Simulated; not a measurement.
# How the atoms sit in TiC

TiC, cubic, space group Pm3̄m (No. 221), with a = 2.682 Å. The picture shows the structure after relaxing cell and atoms with PBEsol.

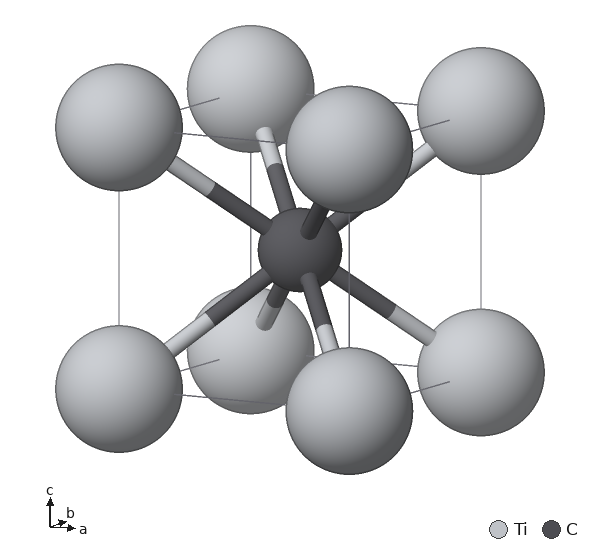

The picture shows more atoms than one cell owns: a corner is shared by eight cells, an edge by four and a face by two. That gives:

| element | place | drawn | share of each | atoms |
| --- | --- | --- | --- | --- |
| Ti | at a corner | 8 | 1/8 | 1 |
| C | inside | 1 | 1 | 1 |

So the cell holds 1 Ti and 1 C, which is one formula unit of TiC.

Its volume is 19.28 Å³ and the atoms in it weigh 59.88 u, so the density is 59.88 × 1.6605 / 19.28 = 5.16 g/cm³.

The structure was constructed for the calculation and doesn't come from an experiment.

Cost of the run (cell relaxation, PBEsol, TiC, 2 atoms, k-mesh 14×14×14, cutoff 420 eV): 2 s of wall time on 4 threads of Arm Neoverse V1, shared host.
